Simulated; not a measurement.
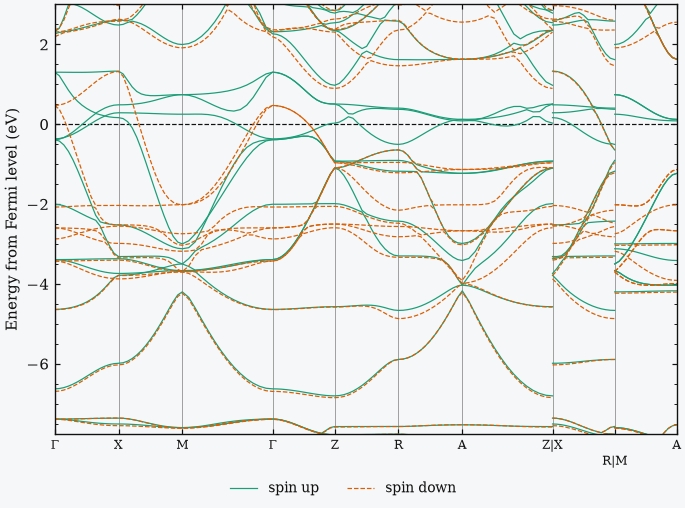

Band structure. Energies are counted from the Fermi level.

> What lattice type does the k path imply?

A primitive tetragonal lattice: the path Γ–X–M–Γ–Z–R–A–Z|X–R|M–A runs through the special points of its Brillouin zone.

This input was run:

```
crystal:
  lattice:
    - [4.8711444486, 0.0, 0.0]
    - [0.0, 4.8711444486, 0.0]
    - [0.0, 0.0, 4.9975010026]
  atoms:
    - { symbol: Al, position: [0.5, 0.0, 0.0] }
    - { symbol: Al, position: [0.0, 0.5, 0.0] }
    - { symbol: Os, position: [0.0, 0.0, 0.0] }
    - { symbol: "N", position: [0.5, 0.5, 0.5], spin: -2.52 }
    - { symbol: "N", position: [0.0, 0.0, 0.6138200999] }
    - { symbol: "N", position: [0.0, 0.0, 0.3861799001] }
basis:
  ecutwfc: 420
kpoints:
  mp_grid: { grid: [8, 8, 8] }
  band_path:
    path:
      - [[0.0, 0.0, 0.0], [0.0, 0.5, 0.0], [0.5, 0.5, 0.0], [0.0, 0.0, 0.0], [0.0, 0.0, 0.5], [0.0, 0.5, 0.5], [0.5, 0.5, 0.5], [0.0, 0.0, 0.5]]
      - [[0.0, 0.5, 0.0], [0.0, 0.5, 0.5]]
      - [[0.5, 0.5, 0.0], [0.5, 0.5, 0.5]]
    npoints: 14
hamiltonian:
  xc: pbe
scf:
  occupations: { method: gaussian, width: 0.1 }
  n_extra_bands: 15
output:
  forces: true
  stress: true
  eigenvalues: true
  populations: true
  dos: { projected: true, de: 0.02, nscf_kmesh: { grid: [10, 10, 10] } }
  bader: true
  write_density: true
  write_potential: true
  elf: true
  volumetric_format: npy
magnetization:
  spin_polarized: true
checkpoint:
  read: start.run
  write: ck
  compress: false
  write_wavefunctions: false
  write_every: 100000
```

Launched with:
```bash
dft run input.yaml --threads 1 --pin off --max-ram 2560MiB --backend cpu --events-out ev --progress --plain --runs-dir out
```

> Does this material conduct, going by its bands?

A metal: 2 spin-up and 2 spin-down bands cross the Fermi level along this path.

> Which levels at Γ lie nearest to the Fermi level?

At Γ the nearest levels lie 0.37 eV below and 0.47 eV above the Fermi level.

The structure is an invented one, so it need not be a known or stable phase. Spin-orbit coupling is left out, which matters for Os.

Timing: the run behind this (6 atoms in its input, 2 SCF iterations) took 3.8 min (wall time) on one thread of Intel Xeon Platinum 8259CL (Skylake/Cascade Lake), with a peak memory of 0.75 GiB. The host was shared with other jobs. The program was a development build.
